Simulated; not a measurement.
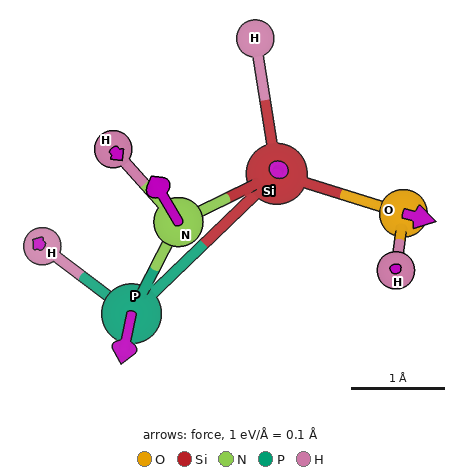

Starting geometry of SiPNH₄O (coarse preliminary run) with the computed forces as purple arrows. Style: ball-and-stick. Shown from a free direction.

The start comes from a force field.

The calculation used an electronic-structure code, RKS PBE-D4/def2-SVP.

Input
```yaml
crystal:
  periodic: [false, false, false]
  atoms:
    - {symbol: O, position_ang: [-0.520800, 1.714300, -0.739800]}
    - {symbol: Si, position_ang: [-0.010800, 0.713900, 0.389600]}
    - {symbol: N, position_ang: [0.178100, -0.659600, -0.540000]}
    - {symbol: P, position_ang: [-0.964700, -1.247600, 0.382100]}
    - {symbol: H, position_ang: [-0.804000, 1.294100, -1.592000]}
    - {symbol: H, position_ang: [1.362500, 0.989200, 0.876800]}
    - {symbol: H, position_ang: [1.136200, -1.088200, -0.311000]}
    - {symbol: H, position_ang: [-0.284300, -1.773200, 1.478600]}
basis:
  gaussian: {orbitals: def2-SVP}
hamiltonian: {xc: pbe, dispersion: d4}
relax: {f_tol: 0.03, max_steps: 200}
```

Run as
```bash
dft run in.yaml --threads 2 --pin off --events-out ev --progress --plain --max-ram 4352MiB
```

Q: What follows when this structure is relaxed?

A: It isn't relaxed: the largest force vector, on N3, is 9.35 eV/Å. The final displacements have little in common with the starting forces (cosine between the two patterns 0.27). Over 9 accepted moves (11 points after the start) the energy falls by 46.0 kcal/mol. Largest force component: 7.8 eV/Å at the start, 0.029 eV/Å at the end. The line search rejected the trial steps at points 4, 8 of the run, counted from 0. The atom that moves furthest after the best rigid fit is H7 (0.69 Å). Largest moves by element: H 0.69 Å, N 0.38 Å, Si 0.28 Å, O 0.20 Å, P 0.15 Å. Near-neighbour distances that change, for instance: N3–P4 1.582 → 1.821 Å, O1–Si2 1.593 → 1.670 Å, P4–H8 1.393 → 1.468 Å, Si2–P4 2.181 → 2.236 Å. Bond angles that change, for instance: Si2–N3–H7 108.1° → 144.1°, O1–Si2–N3 99.1° → 120.4°, N3–Si2–H6 103.4° → 122.3°. The run took 19 s on 2 threads of Arm Neoverse V1, with other jobs on the host.
